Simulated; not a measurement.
# Calculations on C2H8BNS

## 1. Relaxation

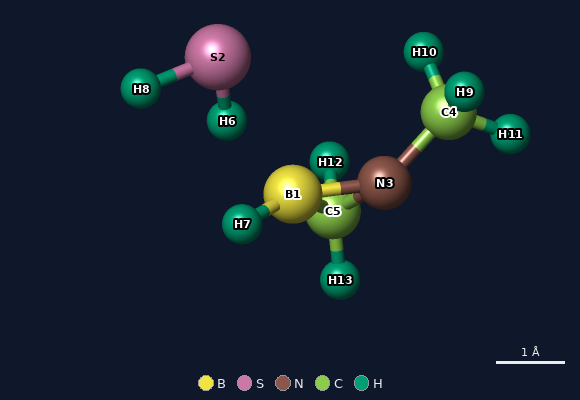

Starting structure of C2H8BNS (started from a transition state, displaced along its imaginary mode). A ball-and-stick model, seen from a free direction.

Theory: RKS PBE0-D4/def2-TZVP.

The input:
```yaml
crystal:
  periodic: [false, false, false]
  atoms:
    - {symbol: B, position_ang: [0.166925, 0.925650, 0.553703]}
    - {symbol: S, position_ang: [1.704462, -0.727374, 1.190806]}
    - {symbol: N, position_ang: [-0.882864, 0.338417, -0.145336]}
    - {symbol: C, position_ang: [-1.503980, -0.937048, -0.255484]}
    - {symbol: C, position_ang: [0.209573, 0.786971, -0.993914]}
    - {symbol: H, position_ang: [1.724053, 0.015619, 0.228234]}
    - {symbol: H, position_ang: [0.382804, 1.686423, 1.457974]}
    - {symbol: H, position_ang: [2.404057, 0.116322, 1.944734]}
    - {symbol: H, position_ang: [-2.092125, -1.141614, 0.640795]}
    - {symbol: H, position_ang: [-0.764818, -1.751840, -0.368588]}
    - {symbol: H, position_ang: [-2.161281, -0.964357, -1.127124]}
    - {symbol: H, position_ang: [0.753776, -0.015758, -1.518390]}
    - {symbol: H, position_ang: [0.059417, 1.668588, -1.607409]}
basis:
  gaussian: {orbitals: def2-TZVP}
hamiltonian: {xc: pbe0, dispersion: d4}
relax: {f_tol: 0.005, max_steps: 200}
```

Launched with:
```bash
dft run in.yaml --threads 8 --pin off --events-out ev --progress --plain --max-ram 19148MiB
```

Question: Where does the relaxation end?

Answer: The largest move after the best rigid fit is that of S2, 2.75 Å. Largest moves by element: S 2.75 Å, H 1.58 Å, B 0.92 Å, C 0.89 Å, N 0.64 Å. Some distances before and after: B1–S2 2.346 → 3.989 Å, S2–H6 1.216 → 1.346 Å, B1–N3 1.391 → 1.337 Å, B1–H7 1.201 → 1.184 Å. Bond angles that change, for instance: B1–N3–C4 138.3° → 158.3°, C5–B1–H7 143.2° → 154.8°, C4–N3–C5 124.0° → 133.8°. Over 68 accepted moves (75 points after the start) the energy falls by 85.0 kJ/mol. The largest force component goes from 4.2 to 0.0016 eV/Å. The line search rejected the trial steps at points 10, 13, 15, 26, 29, 52, 57 of the run, counted from 0.

Step by step:

| step | E − E(0), kJ/mol | largest force component, eV/Å | note |
| --- | --- | --- | --- |
| 0 | 0.00 | 4.1519 |  |
| 1 | -43.52 | 1.2371 |  |
| 2 | -55.01 | 0.4914 |  |
| 3 | -61.22 | 0.3631 |  |
| 4 | -67.95 | 0.3215 |  |
| 5 | -74.57 | 0.3776 |  |
| 6 | -78.30 | 0.4782 |  |
| 7 | -81.18 | 0.3908 |  |
| 8 | -81.72 | 0.2827 |  |
| 9 | -82.58 | 0.1450 |  |
| 10 | -81.89 | 0.4804 | rejected |
| 13 | -80.42 | 1.1738 | rejected |
| 17 | -83.31 | 0.0723 |  |
| 20 | -83.54 | 0.1218 |  |
| 24 | -83.74 | 0.1111 |  |
| 27 | -83.80 | 0.0204 |  |
| 31 | -83.92 | 0.0289 |  |
| 34 | -84.00 | 0.0676 |  |
| 37 | -84.07 | 0.0344 |  |
| 41 | -84.15 | 0.0635 |  |
| 44 | -84.19 | 0.1189 |  |
| 48 | -84.31 | 0.1163 |  |
| 51 | -84.43 | 0.0337 |  |
| 54 | -84.51 | 0.1149 |  |
| 58 | -84.67 | 0.0778 |  |
| 61 | -84.81 | 0.0395 |  |
| 65 | -84.93 | 0.0440 |  |
| 68 | -84.97 | 0.0113 |  |
| 72 | -84.99 | 0.0074 |  |
| 75 | -84.99 | 0.0016 |  |

Final geometry:

```xyz
13

B    -0.1500    0.1088    0.8431
S     3.7118    1.1038    0.7650
N    -1.0177   -0.2839   -0.0957
C    -2.2523   -0.7106   -0.6578
C     0.3131   -0.0296   -0.6495
H     2.4532    0.7257    0.4750
H    -0.0019    0.3483    1.9929
H     3.4201    1.2779    2.0625
H    -3.0115   -0.7738    0.1235
H    -2.1453   -1.6943   -1.1262
H    -2.5926   -0.0071   -1.4245
H     0.8661   -0.9027   -1.0019
H     0.4071    0.8374   -1.3063
```

The end point in the same view:

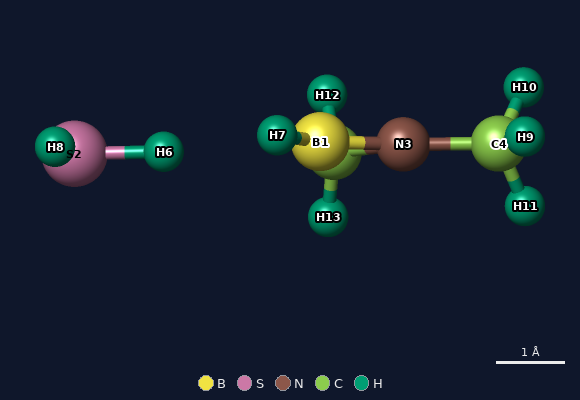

## 2. Relaxation

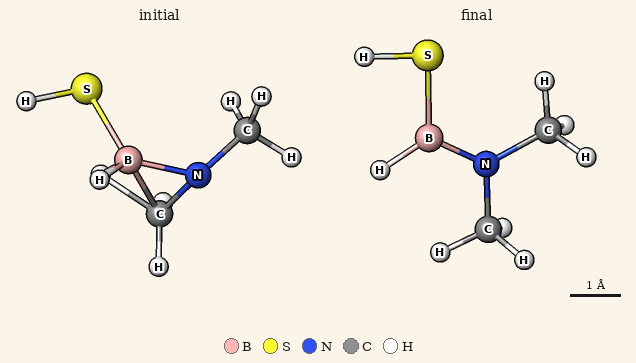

The structure of C₂H₈BNS (started from a transition state, displaced along its imaginary mode) before (left) and after (right) a relaxation, at one scale.

Style: ball-and-stick. Shown at a tilt.

Computed with RKS PBE0-D4/def2-TZVP.

The input:
```yaml
crystal:
  periodic: [false, false, false]
  atoms:
    - {symbol: B, position_ang: [0.339046, 0.666744, 0.745338]}
    - {symbol: S, position_ang: [1.537565, -0.720642, 1.305783]}
    - {symbol: N, position_ang: [-0.818630, 0.351225, -0.118836]}
    - {symbol: C, position_ang: [-1.458450, -0.938875, -0.255707]}
    - {symbol: C, position_ang: [0.282553, 0.702224, -0.966983]}
    - {symbol: H, position_ang: [1.392959, 0.392731, -0.100648]}
    - {symbol: H, position_ang: [0.406420, 1.693713, 1.384630]}
    - {symbol: H, position_ang: [2.383208, 0.130575, 1.942100]}
    - {symbol: H, position_ang: [-2.067445, -1.126656, 0.631513]}
    - {symbol: H, position_ang: [-0.760308, -1.777830, -0.371873]}
    - {symbol: H, position_ang: [-2.134432, -0.939952, -1.117214]}
    - {symbol: H, position_ang: [0.707099, -0.092193, -1.585939]}
    - {symbol: H, position_ang: [0.190414, 1.658933, -1.492164]}
basis:
  gaussian: {orbitals: def2-TZVP}
hamiltonian: {xc: pbe0, dispersion: d4}
relax: {f_tol: 0.005, max_steps: 200}
```

Run as
```bash
dft run in.yaml --threads 8 --pin off --events-out ev --progress --plain --max-ram 19148MiB
```

**Describe what moved and what it gained.**

H6 moves most after the best rigid fit: 1.65 Å. Largest moves by element: H 1.65 Å, S 1.59 Å, N 0.86 Å, B 0.62 Å, C 0.44 Å. Some distances before and after: S2–H6 1.800 → 4.376 Å, B1–H6 1.379 → 2.558 Å, B1–C5 1.714 → 2.480 Å, C5–H6 1.442 → 1.089 Å. Bonds break, among them: B1–H6 (1.38 → 2.56 Å). Among the angles between lasting bonds that change: B1–N3–C5 72.1° → 122.0°, C4–N3–C5 120.1° → 113.3°, N3–C5–H12 117.1° → 110.9°. Over 22 geometry steps the energy falls by 2.985 eV. The largest force component goes from 1.3 to 0.0029 eV/Å. The run took 61 s on 8 threads of Oxide Virtual Turin-like (shared host).

## 3. Reaction

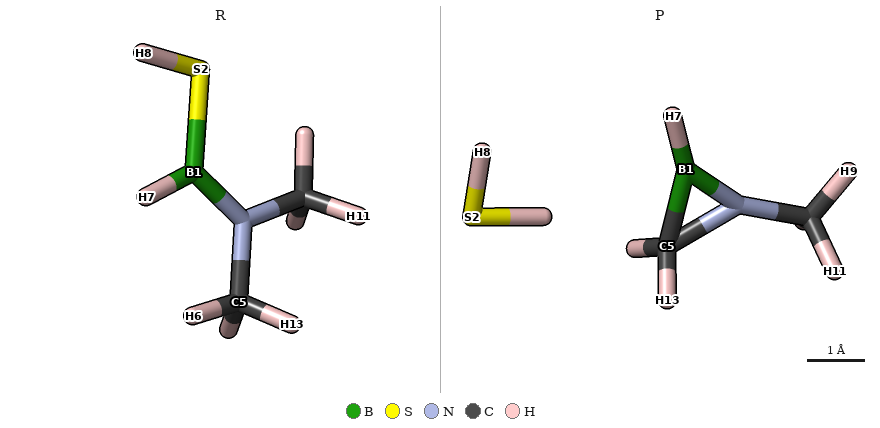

Reactant (R) and product (P) of one elementary step of C₂H₈BNS. A stick model, seen at a tilt.

Stationary points at PBE0-D4/def2-TZVP, single-point energies with CCSD(T)/CBS, B3LYP-D4, BHLYP-D4, BLYP-D4, B2PLYP, PBE0-D4 (def2-TZVPP where no basis is named). The energies are electronic, without zero-point or thermal terms, and both ends are the minima reached downhill from the saddle, with any fragments still in contact. CCSD(T)/CBS stands for a frozen-core estimate: MP2 correlation extrapolated from def2-TZVPP and def2-QZVPP, CCSD(T) minus MP2 from the smaller set.

Q: What is the transition state like, and how high is the barrier?

A: Counted by bonded pieces, R holds C₂H₈BNS and P holds C₂H₆BN + H₂S. From R over the saddle to P, bonds form: B–C (2.48 → 1.63 → 1.57 Å), H–S (4.38 → 1.51 → 1.35 Å). Bonds break: B–S (1.82 → 2.13 → 3.99 Å), C–H (1.09 → 1.76 → 2.53 Å). The saddle has one imaginary mode, 761i cm⁻¹. With CCSD(T)/CBS the barrier is 83.2 kcal/mol from R and 20.1 kcal/mol from P, and P lies 63.1 kcal/mol above R. By Pauling bond orders of the changing bonds the saddle lies closer to P, the higher end, as Hammond's postulate suggests.

```tsv
level	barrier from R (kcal/mol)	barrier from P (kcal/mol)	P less R (kcal/mol)
CCSD(T)/CBS	83.2	20.1	63.1
B3LYP-D4	82.3	20.5	61.8
BHLYP-D4	89.0	24.3	64.6
BLYP-D4	78.4	18.4	60.0
B2PLYP	83.3	21.7	61.6
PBE0-D4	77.4	14.5	62.8
```

Against CCSD(T)/CBS, B2PLYP comes closest on the barrier from R (+0.1 kcal/mol) and PBE0-D4 misses most (−5.8 kcal/mol).

The saddle point in the same view, with dashed sticks for the bonds that form or break:

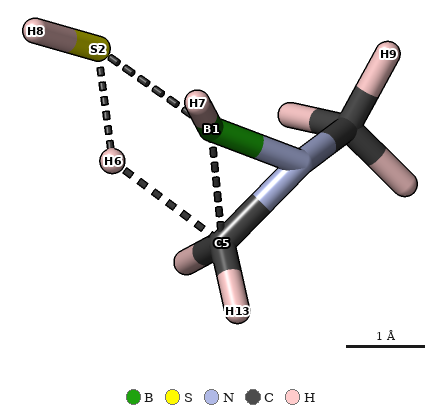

## 4. Reaction

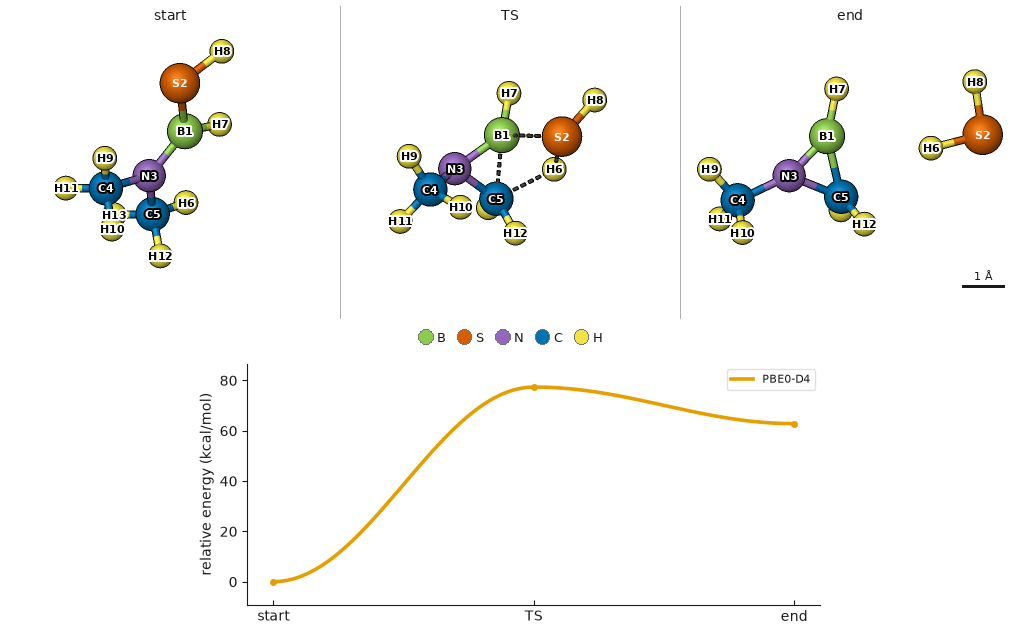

A reaction step of C2H8BNS, with its energy diagram. Style: ball-and-stick. Shown from a free direction. Dashed sticks mark bonds that form or break.

Stationary points at PBE0-D4/def2-TZVP, single-point energies with PBE0-D4 (def2-TZVPP where no basis is named). The energies are electronic, without zero-point or thermal terms, and both ends are the minima reached downhill from the saddle, with any fragments still in contact.

Q: What happens, and what does it cost?

A: Counted by bonded pieces, the start holds C₂H₈BNS and the end holds C₂H₆BN + H₂S. From the start over the saddle to the end, bonds form: B1–C5 (2.48 → 1.63 → 1.57 Å), S2–H6 (4.38 → 1.51 → 1.35 Å). Bonds break: B1–S2 (1.82 → 2.13 → 3.99 Å), C5–H6 (1.09 → 1.76 → 2.53 Å). The saddle has one imaginary mode, 761i cm⁻¹. With PBE0-D4 the barrier is 77.4 kcal/mol from the start and 14.5 kcal/mol from the end, and the end lies 62.8 kcal/mol above the start. By Pauling bond orders of the changing bonds the saddle lies closer to the end, the higher end, as Hammond's postulate suggests.
